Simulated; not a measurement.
For Dy⁺ in [Xe] 4f10 6s1, the spin moment of the 4f shell is fixed at a series of values. Level of theory: scalar-relativistic Kohn-Sham, PBE, spin-polarised, spherical densities, point nucleus. Computed with the in-house radial solver. Wanted, and plotted below: the energy and the exchange splitting.

The energy falls with the moment, to −2.93 eV at M = 4 μB, the largest moment run, in line with Hund's first rule (at fractional spins the functional's fractional-spin error adds to the fall). A fit E = −I M²/4 gives an exchange integral I of about 0.73 eV, and the exchange splitting grows nearly in proportion to M, to 2.92 eV (0.73 eV per μB).

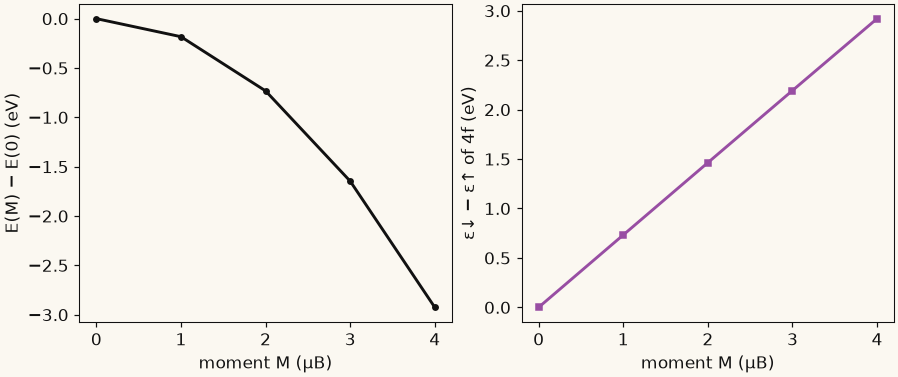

Timing: 5 timed runs behind this needed 0.29 to 0.32 s of wall time each (median 0.31 s), on one thread (processor not recorded).
